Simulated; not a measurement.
# Electron bands of 2H-VSeTe monolayer by spin

2H-VSeTe monolayer, a = 3.422 Å in the plane. Calculated with the PBE functional (a plane-wave cutoff of 420 eV and 18 × 18 × 1 k-points). The cell of 3 atoms carries a moment of 0.99 μB. Zero is the Fermi level, the same for both spins.

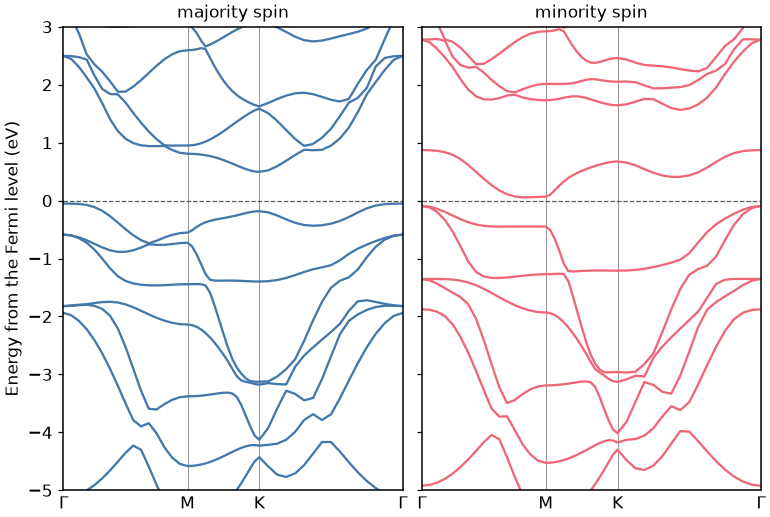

The majority spin has a gap of 0.55 eV at the Fermi level on these lines, from −0.05 to 0.50 eV. The minority spin has a gap of 0.15 eV at the Fermi level on these lines, from −0.09 to 0.06 eV. The bands are those of this one magnetic state; whether another order of the moments lies lower isn't tested here. Spin–orbit coupling is left out.

The run (SCF, bands and DOS, PBE-D3(BJ), spin-polarised, VTeSe, 3 atoms, k-mesh 18×18×1, cutoff 420 eV) took 29 s on 2 threads of Intel Xeon Platinum 8488C (Sapphire Rapids), shared host.
